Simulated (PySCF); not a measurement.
## Si$_{5}$H$_{12}$O: excited-state calculation

The run: excited-state calculation of Si$_{5}$H$_{12}$O. Method and program: TDDFT PBE0/def2-SVPD, vertical, gas phase, core orbitals frozen in the response (PySCF 2.14.0).

The geometry comes from this level: GFN2-xTB.

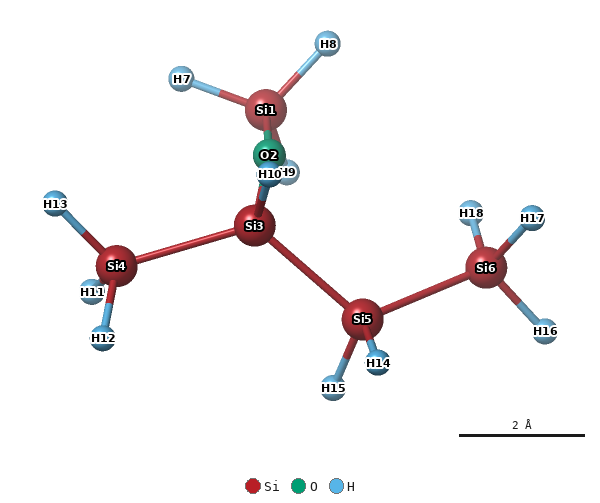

Fig. 1: The structure (ball-and-stick view, seen at a tilt; atoms are numbered from 1 in the order of the input). Bond lengths as drawn: H–Si 1.46 to 1.48 Å, O–Si 1.61 to 1.64 Å and Si–Si 2.32 Å.

### The input
```
{"job": {"kind": "uv", "xc": "PBE0", "basis": "def2-SVPD", "nstates": 6, "ntriplets": 2}, "charge": 0, "multiplicity": 1}
Si    -1.364786     2.174819     0.131539
O     -0.839783     0.748634     0.660797
Si    -0.488545    -0.856547     0.686048
Si    -2.345360    -1.973195    -0.133554
Si     1.580641    -0.995123    -0.359866
Si     3.006333     0.821053    -0.139306
H     -2.826297     2.147631     0.169301
H     -0.794587     3.155654     1.049461
H     -0.876268     2.344268    -1.238556
H     -0.354700    -1.070275     2.144101
H     -2.790574    -1.455398    -1.434961
H     -2.022490    -3.389955    -0.342422
H     -3.541895    -1.952116     0.718959
H      2.244539    -2.228073     0.107293
H      1.376083    -1.277394    -1.797034
H      4.154271     0.813930    -1.055354
H      3.577818     0.917673     1.208670
H      2.296840     2.080733    -0.386772
```

The first line tells a small driver script what to run in PySCF; the rest is the geometry in Å.

Command:
```bash
OMP_NUM_THREADS=1 python <driver script> task.json out
```

### What the program printed
```
coarse grid: 16648 points
cycle   1  E = -1528.4456140555  dE =  5.925e-02  |g| = 7.274e-01  |ddm| = 5.366e+00
cycle   2  E = -1528.1929412400  dE =  2.527e-01  |g| = 1.330e+00  |ddm| = 2.211e+00
cycle   3  E = -1528.5465278045  dE = -3.536e-01  |g| = 6.651e-02  |ddm| = 1.531e+00
cycle   4  E = -1528.5475583580  dE = -1.031e-03  |g| = 2.929e-02  |ddm| = 2.472e-01
cycle   5  E = -1528.5479090958  dE = -3.507e-04  |g| = 4.529e-03  |ddm| = 8.920e-02
cycle   6  E = -1528.5479163888  dE = -7.293e-06  |g| = 9.480e-04  |ddm| = 1.234e-02
final grid: 135304 points
cycle   7  E = -1528.7407950518  dE = -9.938e-06  |g| = 5.766e-03  |ddm| = 7.654e-02
cycle   8  E = -1528.7407842409  dE =  1.081e-05  |g| = 9.510e-03  |ddm| = 1.515e-02
cycle   9  E = -1528.7408012306  dE = -1.699e-05  |g| = 3.408e-04  |ddm| = 9.921e-03
cycle  10  E = -1528.7408012743  dE = -4.364e-08  |g| = 5.854e-05  |ddm| = 9.404e-04
cycle  11  E = -1528.7408012757  dE = -1.406e-09  |g| = 1.897e-05  |ddm| = 2.045e-04
cycle  12  E = -1528.7408012758  dE = -1.464e-10  |g| = 3.940e-06  |ddm| = 6.177e-05
```

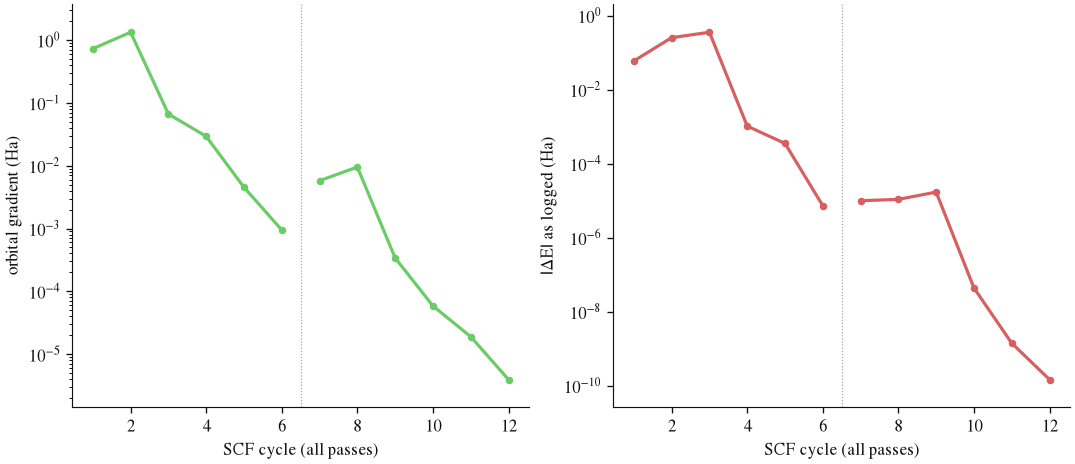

Fig. 2: Convergence of the self-consistent field: orbital gradient and size of the energy change against the SCF cycle. The dotted line marks the change from a coarse to the final integration grid. The first 6 cycles use a coarse grid, the final grid takes over at cycle 7, and the field converges after 12 cycles in all.

```
converged SCF energy = -1528.7408012758

Static polarisability (au): isotropic 149.405, principal 121.306 139.608 187.301

Singlet excitations
state   eV       nm        f      main configurations
  1   5.3505    231.7   0.13817   H->L 0.93
  2   5.7418    215.9   0.00531   H-1->L 0.97
  3   6.0967    203.4   0.15730   H->L+1 0.89
  4   6.4705    191.6   0.01278   H->L+2 0.57, H-2->L 0.31
  5   6.5314    189.8   0.17655   H-2->L 0.54, H->L+2 0.33
  6   6.5834    188.3   0.01312   H-1->L+1 0.87

Triplet excitations (Tamm-Dancoff, eV): 4.6640 5.2676
```

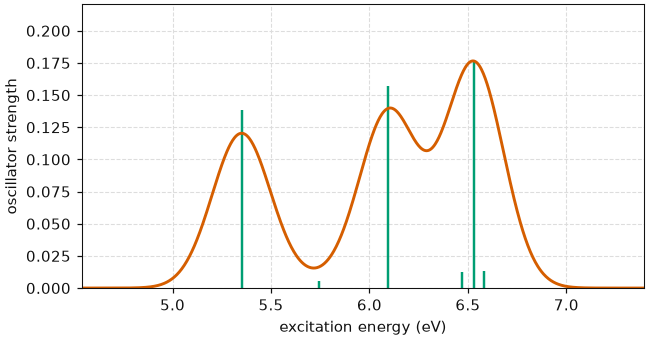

Fig. 3: Computed excitations as sticks (degenerate states added up, dark ones marked on the axis), with a Gaussian envelope of 0.35 eV full width at half maximum, scaled to the tallest. Of the 6 states the lowest lies at 5.35 eV (f = 0.138); the strongest line is at 6.53 eV, or 190 nm (f = 0.177).

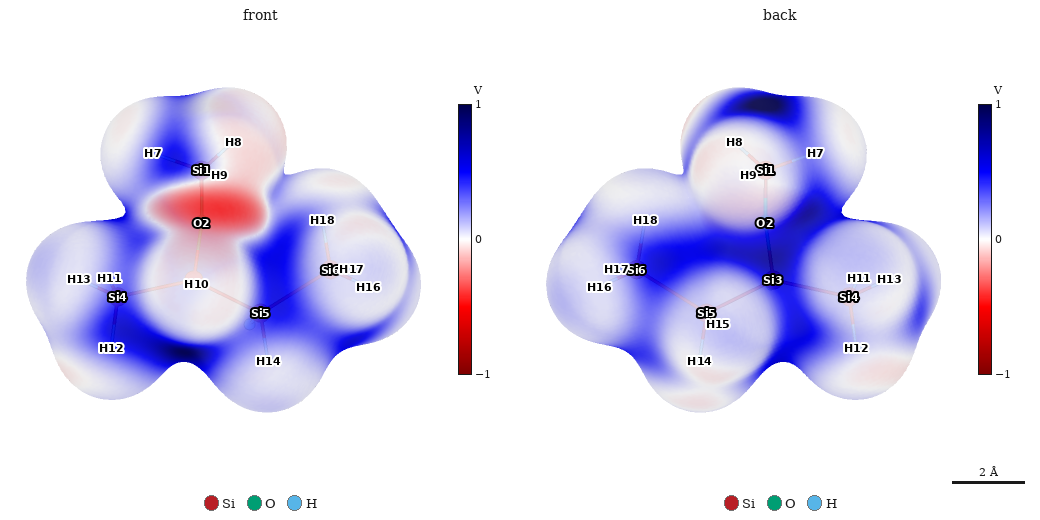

Fig. 4: The molecular electrostatic potential painted on the density surface at 0.001 e/bohr³, seen face on and from behind; red is negative and blue positive. Its dipole moment is 0.16 D.

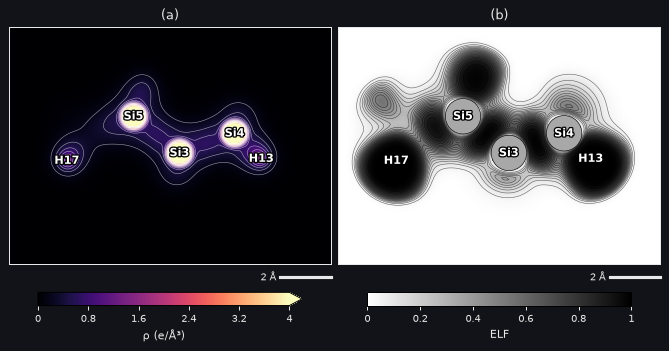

Fig. 5: (a) electron density; (b) electron localisation function on the plane of atoms Si4, Si3 and Si5. Grey discs, where drawn, cover atomic cores. The section cuts through Si and H sites. Si–Si (2.32 Å): ρ at the midpoint is about 0.67 e/Å³; the ELF peaks at about 1 between the atoms, which marks a shared electron pair. Si–H (1.47 Å): ρ at the midpoint is about 0.78 e/Å³; the ELF climbs to about 1 towards the hydrogen, as it does in any bond to H.

### Summary

```json
{"quantity": "outcome", "value": "converged"}
{"quantity": "total energy", "value": "−1528.740801 hartree"}
{"quantity": "HOMO", "value": "−7.70 eV"}
{"quantity": "LUMO", "value": "−1.24 eV"}
{"quantity": "dipole moment", "value": "0.16 D"}
{"quantity": "mean polarisability", "value": "149.40 a.u."}
{"quantity": "lowest singlet excitation", "value": "5.35 eV"}
{"quantity": "hardware", "value": "1 CPU thread, shared host"}
{"quantity": "wall time", "value": "41 s"}
{"quantity": "peak memory", "value": "0.97 GiB"}
```

Hardware: one thread of Intel Xeon 6975P-C. The machine was shared with other jobs.
